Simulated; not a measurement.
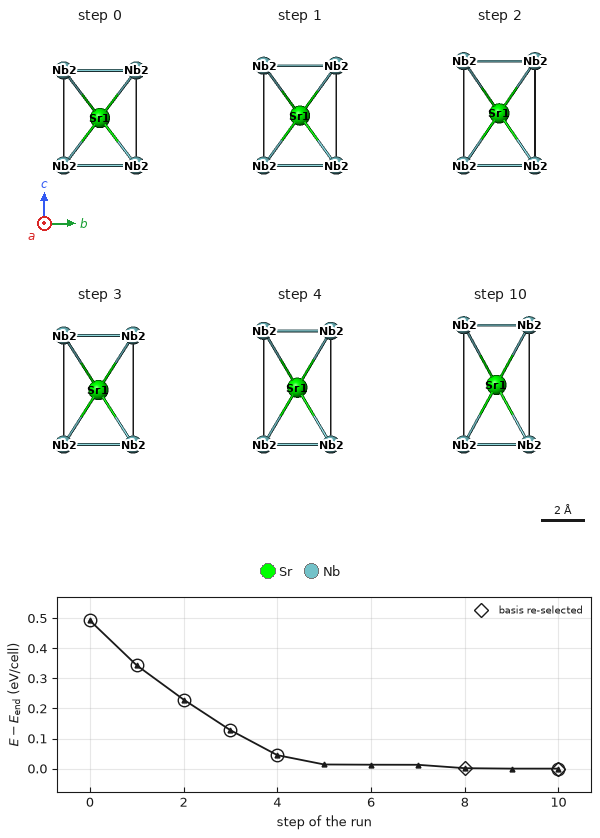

Frames of a relaxation of a crystal of SrNb (built on the CuAu (L1_0)_123 type) (coarse preliminary run), marked on the history of the run. Style: ball-and-stick. Shown: the cell of the calculation, along the a axis.

Case: CuAu (L1_0) type (P4/mmm, No. 123).

The calculation used DFT PBE, scalar-relativistic, plane waves, PAW.

Input
```yaml
crystal:
  lattice:
    - [3.3821229409, 0.0, 0.0]
    - [0.0, 3.3821229409, 0.0]
    - [0.0, 0.0, 4.4329968546]
  atoms:
    - { symbol: Sr, position: [0.5, 0.5, 0.5] }
    - { symbol: Nb, position: [0.0, 0.0, 0.0] }
basis:
  ecutwfc: 420
kpoints:
  mp_grid: { grid: [6, 6, 4] }
hamiltonian:
  xc: pbe
scf:
  occupations: { method: gaussian, width: 0.1 }
  lower_state_search: "off"
output:
  forces: true
  stress: true
  eigenvalues: true
relax:
  adjacent_minimum: "off"
  f_tol: 0.04
  max_steps: 70
  cell: { stress_tol: 0.4 }
```

Launched with:
```bash
dft run input.yaml --threads 1 --pin off --max-ram 2560MiB --backend cpu --events-out ev --progress --plain --runs-dir out
```

Q: Describe the path.

A: Over 8 accepted moves (10 points after the start) the energy falls by 0.493 eV per cell of the calculation. All forces vanish by symmetry, so only the cell relaxes. Pressure: 4.37 GPa at the start and 0.06 GPa at the end. The SCF was repeated twice at an unchanged geometry on a basis and grid sized afresh for the cell, which shifted the energy by 11.3 meV per cell of the calculation at most. The atoms keep their places relative to the cell (all moves are under 0.005 Å). The drawn cell changes as follows: a = b 3.382 → 3.052 Å (−9.8 %), c 4.433 → 5.561 Å (+25.5 %); the volume changes by +2.1 %. Near-neighbour distances that change, for instance: Nb2–Nb2 3.382 → 3.052 Å, Sr1–Sr1 3.382 → 3.052 Å, Sr1–Nb2 3.261 → 3.520 Å. The space group stays P4/mmm (No. 123). From step 0 to 1: volume +4.8 %, energy −0.149 eV per cell of the calculation. From step 1 to 2: volume +1.1 %, energy −0.114 eV per cell of the calculation. From step 2 to 3: volume −1.1 %, energy −0.102 eV per cell of the calculation. From step 3 to 4: volume −2.2 %, energy −83.0 meV per cell of the calculation. From step 4 to 10: volume −0.4 %, energy −44.8 meV per cell of the calculation.

```tsv
step	E − E(0), meV/atom	pressure, GPa	volume, Å³/atom	note
0	0.00	4.37	25.354	
1	-74.59	1.43	26.567	
2	-131.50	0.31	26.855	
3	-182.46	0.03	26.571	
4	-223.96	0.25	25.990	
5	-239.46	0.59	25.499	
6	-239.85	-0.25	25.888	
7	-239.98	0.00	25.789	
8	-245.62	0.33	25.789	same geometry, new basis
9	-246.35	0.06	25.894	
10	-246.36	0.06	25.894	same geometry, new basis
```

The PBE cell relaxation behind this (2 atoms in its input) took 15 s of wall time on one thread of Intel Xeon at 2.7 GHz, with a peak memory of 0.35 GiB. The host was shared with other jobs. The program was a development build.
